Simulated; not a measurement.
# Tellurium, beta-Sn type under RPBE: structure, energy and stiffness

What does RPBE give for tellurium in the beta-Sn type structure? We relax it, solve it on a dense k-mesh, then scale the cell to 7 volumes from 88 to 112 % of the relaxed one and try a fit of the equation of state. Spin polarisation is left out. The k-meshes are 11×11×8 for the relaxation; 19×19×10 for the dense run; 13×13×7 for the volumes.

Computed with an electronic-structure code (DFT RPBE, plane waves (420 eV) with PAW, scalar-relativistic; PBE-made PAW files, unless a step says otherwise).

### Step 1. The starting structure

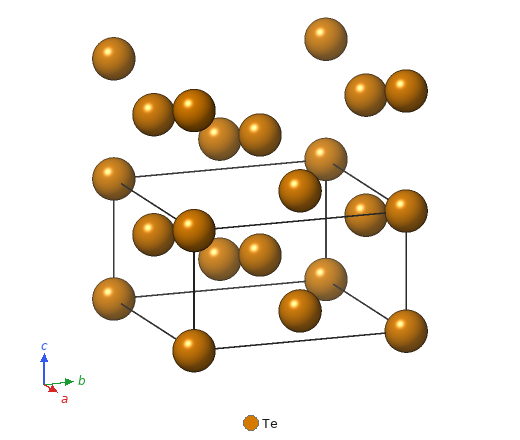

The structure, seen slightly off an axis (tellurium orange). 1×1×2 conventional cells are drawn; the run uses a primitive one. Any atoms on the faces are drawn again on the opposite ones.

Coordinates:

```xyz
2
Lattice="-3.0267 3.0267 1.6526 3.0267 -3.0267 1.6526 3.0267 3.0267 -1.6526" Properties=species:S:1:pos:R:3 pbc="T T T"
Te    0.0000    0.0000    0.0000
Te    0.0000    3.0267    0.8263
```

### Step 2. Relaxing cell and atoms

Input file input.yaml:

```yaml
crystal:
  lattice:
    - [-3.0267059219, 3.0267059219, 1.6525814334]
    - [3.0267059219, -3.0267059219, 1.6525814334]
    - [3.0267059219, 3.0267059219, -1.6525814334]
  atoms:
    - { symbol: Te, position: [0.0, 0.0, 0.0] }
    - { symbol: Te, position: [0.75, 0.25, 0.5] }
hamiltonian:
  xc: rpbe
  pseudopotentials:
    kind: paw
    paw:
      Te: "pseudopotentials/Te.paw"
basis:
  ecutwfc: 420
  fft_grid_basis: typed
kpoints:
  mp_grid: { grid: [11, 11, 8], shift: [0, 0, 0] }
magnetization:
  spin_polarized: false
scf:
  occupations: { method: fermi_dirac, width: 0.1 }
relax:
  max_steps: 60
  f_tol: 0.01
  cell: {}
output:
  write_density: true
  write_potential: true
  elf: true
  volumetric_format: npy
```

Output:

```text
Warning: crystal.symmetry: narrowed to the stabiliser of the k-point mesh — unitary ops 16 → 4; excluded 12 operations that carry a point of the 11×11×8 mesh (shift [0, 0, 0]) off the mesh (the run samples exactly the mesh kpoints.mp_grid names, as under crystal.symmetry.detect: false, and its converged state has the mesh's symmetry, not the crystal's; ε∞, the Born charges and the force constants of a linear response (`dielectric:` by the response, `phonons.method: dfpt`) are averaged over those of the crystal's operations that the state keeps within a tolerance, where `mesh_tensors`, `unaveraged_element` or `gamma_mean_max_change_ev_ang2` stands beside them; a row that `dielectric.field_direction` solves alone is averaged likewise, with nothing beside; a Γ-centred mesh of equal divisions is mapped onto itself by every operation and keeps the whole group, as does a half-shifted one under kpoints.further_shifts: images)
Warning: RAYON_NUM_THREADS=2 ignored (pool sized by the plan → 2); use --threads N
Engine: dft, aarch64-unknown-linux-gnu
Pseudopotentials: kind: paw
Pseudopotential: Te, paw, valence charge 16, recommended cutoff 420 eV (normal), <dir>
Functional definition: RPBE
  parameter kappa = 0.804
  parameter beta = 0.06672455060314922
  exchange = rpbe_x(kappa = kappa, mu = beta*pi^2/3)
  correlation = pbe_c(beta = beta)
Crystal: 2 atoms, lattice volume = 60.557 Å³
Basis set: ecut = 420 eV, 1173 PW (Γ), exchange–correlation on 64×64×64 points (8 copies of the dense FFT grid, shifted against one another)
Bands: 20, of which v1, the nominal top of the filled ones, is band 16 counted from 1 (15 counted from 0)
Symmetry: 4 space group operations
k-points: 270 of 968
Non-local potential: Te, projectors of the file, l = 0: 2, l = 1: 2, l = 2: 2, l = 3: 2
PAW form: soft (Blöchl's): semilocal exchange-correlation on the pseudo side does not see the compensation charge
PAW frozen core: Te, regenerated for the run's functional, and the local potential with it (the file was generated under x = pbe(κ = 0.804, μ = 0.2195149727645171), c = pbe(β = 0.06672455060314922))
PAW one-centre angular grid: Te, 590 points (default); XC on 64 Gauss nodes
Initial density: superposition of atomic densities (neutral atoms: chi_scale 0, normalization atom), corrected by the library's trained network
Initial wavefunctions: pseudopotential atomic-orbital guess
Functional: x = rpbe, c = pbe(β = 0.06672455060314922)
SCF iter   1: F=—  HF=-13977.060423 eV  |F-HF|=—  |Δ(HF+E_count)|=         —  Δρ=2.22e-3  dr2=3.03e-3  ethr=1.77e-3  ⟨swp⟩=6.1  Hψ=27160  notcnv=0
preconditioner: auto → Kerker (q_TF=auto, 2.453 Å⁻¹)  [metal: Δε(μ)=0.011 eV  Ē_g=9.399 eV  σ=0.100 eV  W_gap=0.03  n_scr=16 (ndim 8)  ℏωp=16.5 eV  f_vac=0.000  D(μ)=1.35/eV (n_scr^D=4)]
SCF iter   2: F=—  HF=-13977.058918 eV  |F-HF|=—  |Δ(HF+E_count)|=   1.50e-3  Δρ=1.35e-3  dr2=1.20e-3  ethr=9.48e-6  ⟨swp⟩=2.2  Hψ=11082  notcnv=0
SCF iter   3: F=—  HF=-13977.059387 eV  |F-HF|=—  |Δ(HF+E_count)|=   4.69e-4  Δρ=6.48e-4  dr2=3.48e-4  ethr=3.74e-6  ⟨swp⟩=1.0  Hψ=5420  notcnv=0
SCF iter   4: F=—  HF=-13977.059542 eV  |F-HF|=—  |Δ(HF+E_count)|=   1.55e-4  Δρ=1.47e-4  dr2=1.44e-5  ethr=1.09e-6  ⟨swp⟩=2.0  Hψ=7038  notcnv=0
SCF iter   5: F=—  HF=-13977.059569 eV  |F-HF|=—  |Δ(HF+E_count)|=   2.70e-5  Δρ=2.03e-5  dr2=1.73e-7  ethr=4.49e-8  ⟨swp⟩=2.0  Hψ=7073  notcnv=0
SCF iter   6: F=-13977.059569 eV  HF=-13977.059569 eV  |F-HF|=2.57e-8  |Δ(HF+E_count)|=   3.18e-7  Δρ=6.25e-6  dr2=1.86e-8  ethr=3.13e-10  ⟨swp⟩=9.5  Hψ=33992  notcnv=0
SCF 1 converged in 6 iterations: F = -13977.059569 eV  dr2 = 1.86e-8
relax step   1: F+E_penalty+E_count = -13977.05956893 eV  Δ(F+E_penalty+E_count) = +0.000e0 eV  max|allowed force component| = 2.842e-3 eV/Å  Δτ_max = 0.0000 Å  P = +4.709 GPa  Ω = 60.557 Å³  (6 SCF iters, dr2 threshold 1.00e-7 eV, accepted)
[... from here on, the SCF cycles and remarks between the steps are left out, and one step in 2 is shown ...]
relax step   2: F+E_penalty+E_count = -13977.14237896 eV  Δ(F+E_penalty+E_count) = -8.281e-2 eV  max|allowed force component| = 1.011e-3 eV/Å  Δτ_max = 0.0004 Å  P = -1.127 GPa  Ω = 67.905 Å³  energy of the carried Pulay correction = -1.129e-3 eV  (6 SCF iters, dr2 threshold 2.00e-7 eV, accepted)
relax step   4: F+E_penalty+E_count = -13977.17557136 eV  Δ(F+E_penalty+E_count) = -1.927e-2 eV  max|allowed force component| = 1.437e-3 eV/Å  Δτ_max = 0.0005 Å  P = +1.153 GPa  Ω = 64.601 Å³  energy of the carried Pulay correction = -6.100e-4 eV  (5 SCF iters, dr2 threshold 2.00e-7 eV, accepted)
relax step   6: F+E_penalty+E_count = -13977.18125252 eV  Δ(F+E_penalty+E_count) = -4.540e-4 eV  max|allowed force component| = 5.535e-3 eV/Å  Δτ_max = 0.0001 Å  P = -0.005 GPa  Ω = 66.207 Å³  energy of the carried Pulay correction = -8.539e-4 eV  (4 SCF iters, dr2 threshold 2.00e-7 eV, accepted)
relax step   8: F+E_penalty+E_count = -13977.19428491 eV  Δ(F+E_penalty+E_count) = -1.201e-2 eV  max|allowed force component| = 1.410e-2 eV/Å  Δτ_max = 0.0238 Å  P = +0.458 GPa  Ω = 65.561 Å³  energy of the carried Pulay correction = -7.542e-4 eV  (6 SCF iters, dr2 threshold 2.00e-7 eV, accepted)
relax step  10: F+E_penalty+E_count = -13977.23382949 eV  Δ(F+E_penalty+E_count) = -1.424e-2 eV  max|allowed force component| = 5.400e-2 eV/Å  Δτ_max = 0.0124 Å  P = -0.434 GPa  Ω = 66.956 Å³  energy of the carried Pulay correction = -9.556e-4 eV  (5 SCF iters, dr2 threshold 2.00e-7 eV, accepted)
relax step  12: F+E_penalty+E_count = -13977.25827787 eV  Δ(F+E_penalty+E_count) = -1.737e-3 eV  max|allowed force component| = 2.660e-2 eV/Å  Δτ_max = 0.0154 Å  P = +0.267 GPa  Ω = 65.691 Å³  energy of the carried Pulay correction = -7.613e-4 eV  (4 SCF iters, dr2 threshold 2.00e-7 eV, accepted)
relax step  14: F+E_penalty+E_count = -13977.25877952 eV  Δ(F+E_penalty+E_count) = -5.017e-4 eV  max|allowed force component| = 7.574e-4 eV/Å  Δτ_max = 0.0024 Å  P = +0.030 GPa  Ω = 66.000 Å³  energy of the carried Pulay correction = -8.064e-4 eV  (8 SCF iters, accepted)
relax step  16: F+E_penalty+E_count = -13977.27137956 eV  Δ(F+E_penalty+E_count) = -1.260e-2 eV  max|allowed force component| = 5.507e-4 eV/Å  Δτ_max = 0.0000 Å  P = +0.366 GPa  Ω = 66.058 Å³  stress off target by 9.46e-1 GPa  SCF on the basis re-selected at this cell (its energy is not comparable with the rows above)  (8 SCF iters)
relax step  18: F+E_penalty+E_count = -13977.28589664 eV  Δ(F+E_penalty+E_count) = -8.424e-3 eV  max|allowed force component| = 5.091e-2 eV/Å  Δτ_max = 0.0139 Å  P = -0.163 GPa  Ω = 67.017 Å³  energy of the carried Pulay correction = -1.359e-4 eV  (6 SCF iters, dr2 threshold 2.00e-7 eV, accepted)
relax step  20: F+E_penalty+E_count = -13977.32270494 eV  Δ(F+E_penalty+E_count) = -3.048e-2 eV  max|allowed force component| = 1.605e-1 eV/Å  Δτ_max = 0.1039 Å  P = +0.229 GPa  Ω = 67.626 Å³  energy of the carried Pulay correction = -2.266e-4 eV  (6 SCF iters, dr2 threshold 2.00e-7 eV, accepted)
relax step  22: F+E_penalty+E_count = -13977.41814575 eV  Δ(F+E_penalty+E_count) = -6.720e-2 eV  max|allowed force component| = 1.443e-1 eV/Å  Δτ_max = 0.1948 Å  P = +0.603 GPa  Ω = 72.518 Å³  energy of the carried Pulay correction = -9.706e-4 eV  (7 SCF iters, dr2 threshold 2.00e-7 eV, accepted)
relax step  24: F+E_penalty+E_count = -13977.48442593 eV  Δ(F+E_penalty+E_count) = -2.778e-2 eV  max|allowed force component| = 5.113e-2 eV/Å  Δτ_max = 0.0375 Å  P = +1.203 GPa  Ω = 75.875 Å³  energy of the carried Pulay correction = -1.507e-3 eV  (5 SCF iters, dr2 threshold 2.00e-7 eV, accepted)
relax step  26: F+E_penalty+E_count = -13977.52353093 eV  Δ(F+E_penalty+E_count) = -1.636e-2 eV  max|allowed force component| = 8.274e-2 eV/Å  Δτ_max = 0.0302 Å  P = -0.148 GPa  Ω = 84.463 Å³  energy of the carried Pulay correction = -3.024e-3 eV  (5 SCF iters, dr2 threshold 2.00e-7 eV, accepted)
relax step  28: F+E_penalty+E_count = -13977.53418570 eV  Δ(F+E_penalty+E_count) = -6.328e-4 eV  max|allowed force component| = 1.051e-2 eV/Å  Δτ_max = 0.0108 Å  P = -0.036 GPa  Ω = 89.715 Å³  energy of the carried Pulay correction = -4.033e-3 eV  (5 SCF iters, dr2 threshold 2.00e-7 eV, accepted)
relax step  30: F+E_penalty+E_count = -13977.55497170 eV  Δ(F+E_penalty+E_count) = -2.027e-2 eV  max|allowed force component| = 2.953e-3 eV/Å  Δτ_max = 0.0000 Å  P = +0.464 GPa  Ω = 89.403 Å³  stress off target by 8.17e-1 GPa  SCF on the basis re-selected at this cell (its energy is not comparable with the rows above)  (7 SCF iters)
relax step  32: F+E_penalty+E_count = -13977.56949832 eV  Δ(F+E_penalty+E_count) = -5.414e-3 eV  max|allowed force component| = 5.983e-2 eV/Å  Δτ_max = 0.0340 Å  P = +0.029 GPa  Ω = 98.237 Å³  energy of the carried Pulay correction = -7.973e-4 eV  (5 SCF iters, dr2 threshold 2.00e-7 eV, accepted)
relax step  34: F+E_penalty+E_count = -13977.57531132 eV  Δ(F+E_penalty+E_count) = -1.806e-4 eV  max|allowed force component| = 6.877e-4 eV/Å  Δτ_max = 0.0016 Å  P = -0.000 GPa  Ω = 102.102 Å³  energy of the carried Pulay correction = -1.092e-3 eV  (4 SCF iters, dr2 threshold 6.26e-8 eV, accepted)
relax step  36: F+E_penalty+E_count = -13977.57831396 eV  Δ(F+E_penalty+E_count) = -2.981e-3 eV  max|allowed force component| = 2.674e-3 eV/Å  Δτ_max = 0.0000 Å  P = +0.048 GPa  Ω = 101.894 Å³  stress off target by 1.38e-1 GPa  SCF on the basis re-selected at this cell (its energy is not comparable with the rows above)  (9 SCF iters)
relax step  38: F+E_penalty+E_count = -13977.58130514 eV  Δ(F+E_penalty+E_count) = -1.508e-3 eV  max|allowed force component| = 6.312e-3 eV/Å  Δτ_max = 0.0152 Å  P = +0.029 GPa  Ω = 107.629 Å³  energy of the carried Pulay correction = -4.842e-4 eV  (5 SCF iters, dr2 threshold 2.49e-8 eV, accepted)
relax step  40: F+E_penalty+E_count = -13977.58163037 eV  Δ(F+E_penalty+E_count) = -2.706e-5 eV  max|allowed force component| = 7.454e-4 eV/Å  Δτ_max = 0.0008 Å  P = -0.001 GPa  Ω = 110.974 Å³  energy of the carried Pulay correction = -7.861e-4 eV  (6 SCF iters, accepted)
relax step  41: F+E_penalty+E_count = -13977.58251119 eV  Δ(F+E_penalty+E_count) = -8.808e-4 eV  max|allowed force component| = 6.398e-4 eV/Å  Δτ_max = 0.0000 Å  P = +0.003 GPa  Ω = 110.974 Å³  stress off target by 2.06e-2 GPa  SCF on the basis re-selected at this cell (its energy is not comparable with the rows above)  (8 SCF iters)
[... 1 line left out ...]
SCF converged after 8 iterations
Free energy (F): -13977.582511 eV
Harris-Foulkes:  -13977.582511 eV  (|F-HF|=0.00e0)
Internal energy: -13977.561307 eV  (E = F + TS)
E sigma→0 (E₀):  -13977.571909 eV
Entropy (-TS):   -0.021204 eV (-10.602 meV/atom)
Fermi energy:    3.462912 eV
--- Per-component energies (eV) ---
  E_band       = -693.800974
  E_kinetic    = 358.120613
  E_local      = -4311.571752  (includes V_loc(G=0)·N_el)
  E_nonlocal   = -622.856219
  E_hartree    = 2422.934178
  E_xc         = -247.483100
  E_vxc        = -205.798203  (∫ρ·V_xc dr)
  E_paw        = -9341.629249  (= ΣΔE_a)
  E_vpaw       = -757.563604  (= ΣTr[D̂ρ^β])
  E_aug_tail   = -0.000352  (compensation charges beyond the density's cutoff)
  E_ewald      = -2234.997458
  E_core_change = -0.077969  (= ΣΔE_core)
  E_smearing   = -0.021204  (= −TS)
  E_closure    = 0.000000  (closes the sum)
  Σ components = -13977.582511   (vs F -13977.582511, Δ=0.00e0)
--- Forces (eV/Å), atoms counted from 1 ---
  atom   1  Te     0.00063979    -0.00063979    -0.00000000
  atom   2  Te    -0.00063979     0.00063979     0.00000000
  max |Σ_I F_I| component: 0.00e0 eV/Å
--- Stress (GPa, compression-positive) ---
        0.008590      -0.012059       0.000629
       -0.012059       0.008590       0.000629
        0.000629       0.000629      -0.008774
  P = ⅓ Tr σ = 0.0028 GPa (0.028 kbar)
--- Band table (eV; the first three rows and the last of 270) ---
  k-point 0: bands = ["-33.7587", "-33.7110", "-33.6840", "-33.6781", "-33.5972", "-33.5555", "-33.5065", "-33.5029", "-33.4978", "-33.4906", "-9.4530", "-6.6460", "-1.6324", "1.0426", "1.6926", "4.8758", "5.1572", "7.1651", "7.2888", "9.8747"]
  k-point 1: bands = ["-33.7570", "-33.7098", "-33.6894", "-33.6794", "-33.5936", "-33.5565", "-33.5063", "-33.5030", "-33.4970", "-33.4902", "-9.3828", "-6.8323", "-1.4663", "1.2645", "1.5304", "4.8122", "5.2187", "7.1775", "7.4433", "9.1714"]
  k-point 2: bands = ["-33.7520", "-33.7064", "-33.7022", "-33.6831", "-33.5855", "-33.5594", "-33.5058", "-33.5033", "-33.4949", "-33.4895", "-9.1745", "-7.2901", "-1.0667", "1.1073", "1.9086", "4.7008", "5.4011", "6.8809", "7.8911", "8.3189"]
  k-point 269: bands = ["-33.7319", "-33.7319", "-33.6949", "-33.6949", "-33.5696", "-33.5696", "-33.5043", "-33.5043", "-33.4902", "-33.4902", "-8.3787", "-8.3787", "-0.1227", "-0.1227", "3.9570", "3.9570", "6.0631", "6.0631", "8.5893", "8.5893"]
--- Relaxed structure (37 steps of the walk, 36 accepted, 4 SCFs on fresh bases) ---
  F+E_penalty+E_count = -13977.58251119 eV   max|allowed force component| = 6.398e-4 eV/Å   (the final SCF, on the basis selected at the relaxed cell)
  cell:  # Å, volume = 110.9738 Å³
    - [-4.725120015261336, 4.333224794962842, 1.5831187002823381]
    - [4.333224794962842, -4.725120015261336, 1.5831187002823381]
    - [4.15404826359224, 4.15404826359224, -2.300875513997342]
  atoms:
    - { symbol: Te, position: [0.0786997115820959, -0.0786997115820959, 0.0] }
    - { symbol: Te, position: [0.6713002884179041, 0.32869971158209577, 0.5] }
```

Run time: 6.5 min. Hardware: 2 threads of Arm Neoverse V1, shared host; peak memory 0.77 GiB.

Relaxation path:

| step | energy change (meV/atom) | largest force (eV/Å) | pressure (GPa) | volume (Å³/atom) | accepted |
| --- | --- | --- | --- | --- | --- |
| 1 | 0.00 | 0.0028 | 4.71 | 30.278 | yes |
| 3 | -48.37 | 0.0009 | -0.41 | 33.341 | yes |
| 5 | -60.61 | 0.0018 | 0.28 | 32.892 | yes |
| 7 | -61.35 | 0.0187 | -0.29 | 33.313 | yes |
| 9 | -80.01 | 0.0691 | -0.61 | 33.568 | yes |
| 11 | -98.49 | 0.0705 | 0.23 | 33.093 | yes |
| 13 | -99.25 | 0.0169 | -0.27 | 33.169 | no |
| 15 | -99.60 | 0.0005 | -0.01 | 33.029 | yes |
| 17 | -108.95 | 0.0106 | 0.13 | 33.275 | yes |
| 19 | -116.33 | 0.0866 | -0.41 | 33.643 | yes |
| 21 | -145.69 | 0.2553 | -0.71 | 34.829 | yes |
| 23 | -198.54 | 0.0113 | 1.63 | 36.330 | yes |
| 25 | -223.80 | 0.1077 | -0.15 | 40.378 | yes |
| 27 | -236.99 | 0.0271 | -0.09 | 44.032 | yes |
| 29 | -237.57 | 0.0027 | 0.01 | 44.701 | yes |
| 31 | -252.26 | 0.0359 | 0.09 | 46.934 | yes |
| 33 | -257.78 | 0.0108 | 0.10 | 50.547 | yes |
| 35 | -257.88 | 0.0026 | 0.00 | 50.947 | yes |
| 37 | -260.11 | 0.0032 | 0.04 | 51.987 | yes |
| 39 | -261.02 | 0.0011 | 0.00 | 55.608 | yes |
| 41 | -261.47 | 0.0006 | 0.00 | 55.487 | yes |

Steps that repeat a cell are solved on a basis chosen anew, so their changes of energy are no gain of the relaxation.

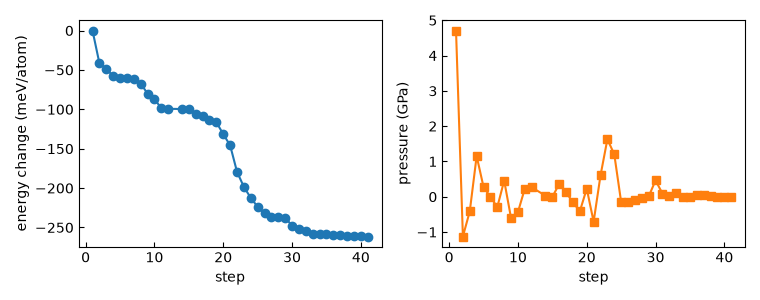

Energy and pressure over the accepted steps.

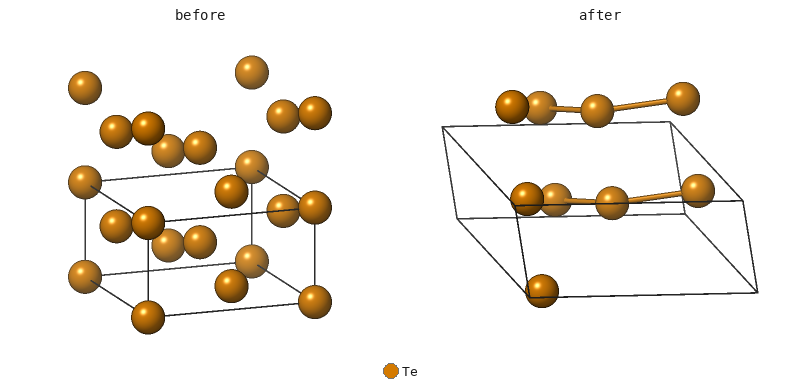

Before and after, at one scale. The cells drawn are those of the first picture.

Changes in the cell that was computed:

|  | before | after | change |
| --- | --- | --- | --- |
| a (Å) | 4.588 | 6.604 | +43.9 % |
| b (Å) | 4.588 | 6.604 | +43.9 % |
| c (Å) | 4.588 | 6.309 | +37.5 % |
| α (°) | 97.45 | 97.27 | -0.2 % |
| β (°) | 97.45 | 97.27 | -0.2 % |
| γ (°) | 137.78 | 151.83 | +10.2 % |
| volume (Å³/atom) | 30.278 | 55.487 | +83.3 % |
| shortest distance (Å) | 3.137 | 2.945 | -6.1 % |
| space group (spins left aside) | I4_1/amd | C2/c | changed |

### Step 3. The energy on a finer k-mesh

Input file input.yaml:

```yaml
crystal:
  lattice:
    - [-4.7251200153, 4.333224795, 1.5831187003]
    - [4.333224795, -4.7251200153, 1.5831187003]
    - [4.1540482636, 4.1540482636, -2.300875514]
  atoms:
    - { symbol: Te, position: [0.0786997116, 0.9213002884, 0.0] }
    - { symbol: Te, position: [0.6713002884, 0.3286997116, 0.5] }
hamiltonian:
  xc: rpbe
  pseudopotentials:
    kind: paw
    paw:
      Te: "pseudopotentials/Te.paw"
basis:
  ecutwfc: 420
  fft_grid_basis: typed
kpoints:
  mp_grid: { grid: [19, 19, 10], shift: [0, 0, 0] }
magnetization:
  spin_polarized: false
scf:
  occupations: { method: fermi_dirac, width: 0.1 }
output:
  write_density: true
  write_potential: true
  elf: true
  volumetric_format: npy
```

Output (excerpt; [...] marks lines left out):

```text
Warning: RAYON_NUM_THREADS=2 ignored (pool sized by the plan → 2); use --threads N
[...]
[... 3 set-up lines as earlier in the session ...]
[...]
Crystal: 2 atoms, lattice volume = 110.974 Å³
Basis set: ecut = 420 eV, 2169 PW (Γ)
Bands: 20, of which v1, the nominal top of the filled ones, is band 16 counted from 1 (15 counted from 0)
[... 1 set-up line as earlier in the session ...]
Space group: C2/c (ITA 15), of the structure as read, at distance tolerance 4.8e-5 Å
k-points: 960 of 3610
[...]
SCF iter   1: F=—  HF=-13977.561148 eV  |F-HF|=—  |Δ(HF+E_count)|=         —  Δρ=1.94e-3  dr2=2.64e-3  ethr=1.77e-3  ⟨swp⟩=6.7  Hψ=99698  notcnv=0
[...]
SCF iter   6: F=-13977.561901 eV  HF=-13977.561901 eV  |F-HF|=1.81e-8  |Δ(HF+E_count)|=   5.53e-8  Δρ=4.10e-6  dr2=1.83e-8  ethr=3.13e-10  ⟨swp⟩=5.0  Hψ=63749  notcnv=0
[...]
SCF converged after 6 iterations
Free energy (F): -13977.561901 eV
[...]
E sigma→0 (E₀):  -13977.547369 eV
Entropy (-TS):   -0.029064 eV (-14.532 meV/atom)
Fermi energy:    3.473036 eV
[...]
--- Band table (eV; the first three rows and the last of 960) ---
  k-point 0: bands = ["-33.7621", "-33.7149", "-33.6877", "-33.6821", "-33.5962", "-33.5546", "-33.5101", "-33.5065", "-33.4987", "-33.4918", "-9.4555", "-6.6509", "-1.6323", "1.0437", "1.6912", "4.8737", "5.1511", "7.1651", "7.2808", "9.8737"]
[...]
```

Run time: 55 s. Hardware: 2 threads of Arm Neoverse V1, shared host; peak memory 1.6 GiB.

The maps below are laid out on this run's own conventional cell (a, b, c = 3.214, 12.810, 5.390 Å).

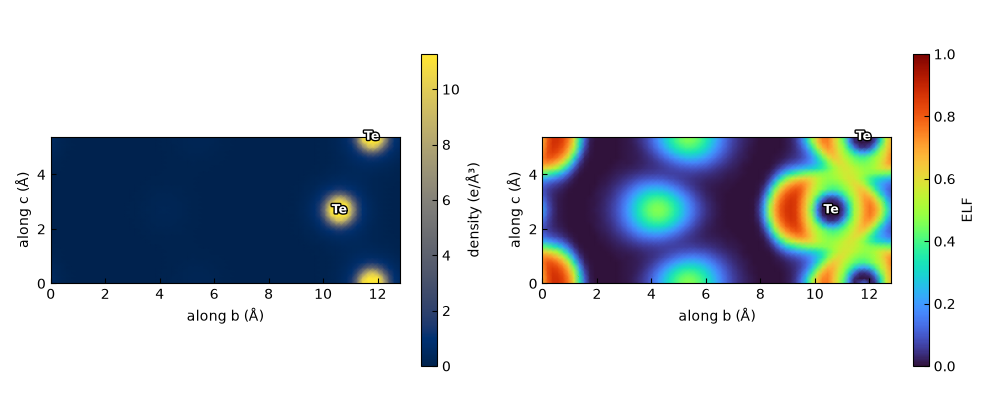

Density (left) and ELF (right) in a lattice plane of the grid's cell (edges 12.81 and 5.39 Å, at 0.000 of the third edge), which holds Te. Only atoms in the plane are labelled; the density scale stops at 11.27 e/Å³. Both are smooth fields of the valence electrons: close to the nuclei they are not physical.

The highest ELF values outside the cores: 0.87 beside Te, off the lines to its neighbours, 1.4 Å from Te.

(Part 1 of 2 ends here.)
